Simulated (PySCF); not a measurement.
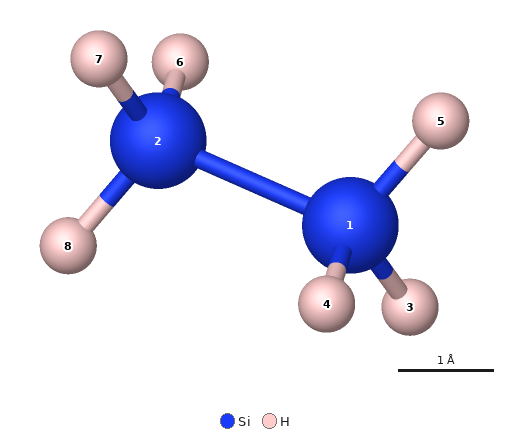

Figure 1. The structure as given in the input (ball-and-stick view, seen at a tilt; atoms are numbered from 1 in the order of the input). Bond lengths as drawn: H–Si 1.50 Å and Si–Si 2.35 Å.

**Core-level calculation of Si$_{2}$H$_{6}$**

System: Si$_{2}$H$_{6}$.
Method: delta-SCF UKS SCAN, pcX-1 on the ionised atom, pcseg-1 elsewhere, spin-free X2C (PySCF 2.14.0).

Figures and captions count atoms from 1; the log counts them from 0 in places.

Input:
```
{"job": {"kind": "xps", "basis": "pcX-1"}, "charge": 0, "multiplicity": 1}
Si    -1.181745     0.159027    -0.055407
Si     1.148807    -0.096767     0.005437
H     -1.779713    -0.774389    -1.059183
H     -1.528339     1.562782    -0.437676
H     -1.773264    -0.133156     1.286490
H      1.511581    -1.497999     0.380315
H      1.742026     0.838758     1.010089
H      1.731195     0.207325    -1.338144
```

The first line tells a small driver script what to run in PySCF; the rest is the geometry in Å.

Command:
```bash
OMP_NUM_THREADS=1 python <driver script> task.json out
```

Log:
```
ground state, core basis on atom 0 (Si), 88 functions
  cycle   1  E = -583.73643325  |g| = 1.10e-01
  cycle   2  E = -583.73995873  |g| = 3.87e-02
  cycle   3  E = -583.74039308  |g| = 1.82e-02
  cycle   4  E = -583.74050638  |g| = 2.64e-03
  cycle   5  E = -583.74050807  |g| = 6.83e-04
  cycle   6  E = -583.74050837  |g| = 1.20e-04
  E(ground) = -583.75866509 Eh
hole in Si 1s of atom 0
  cycle   1  E = -514.81566236  |g| = 4.35e+00
  cycle   2  E = -515.11990049  |g| = 2.01e+00
  cycle   3  E = -515.67801869  |g| = 5.57e-01
  cycle   4  E = -515.85441101  |g| = 1.77e-01
  cycle   5  E = -515.87789560  |g| = 2.07e-02
  cycle   6  E = -515.87807687  |g| = 6.60e-03
  cycle   7  E = -515.87810343  |g| = 3.02e-03
  cycle   8  E = -515.87811103  |g| = 3.87e-04
  E(ion) = -515.90477614 Eh   <S^2> = 0.7525   hole on atom = 1.000   binding energy = 1846.398 eV
hole in Si 2p of atom 0
  cycle   1  E = -579.47101111  |g| = 1.22e+00
  cycle   2  E = -579.43578203  |g| = 9.94e-01
  cycle   3  E = -579.78008390  |g| = 1.46e-01
  cycle   4  E = -579.79546941  |g| = 4.99e-02
  cycle   5  E = -579.79734513  |g| = 4.79e-03
  cycle   6  E = -579.79735518  |g| = 2.88e-03
  cycle   7  E = -579.79736160  |g| = 3.79e-04
  E(ion) = -579.82702080 Eh   <S^2> = 0.7526   hole on atom = 1.002   binding energy = 106.985 eV
  2p3/2 = 106.782 eV   2p1/2 = 107.402 eV
```

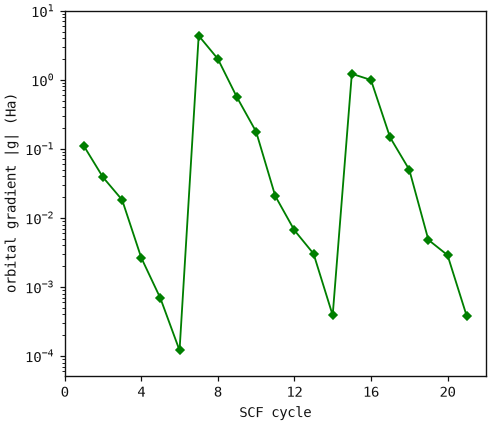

Figure 2. Convergence of the self-consistent field: orbital gradient |g| against the SCF cycle. All cycles printed in the log are drawn one after another.

Results in brief:

```tsv
quantity	value
outcome	converged
hardware	1 CPU thread, shared host
wall time	5 s
peak memory	0.37 GiB
```

Hardware: one thread of Arm Neoverse N1. The machine was shared with other jobs.
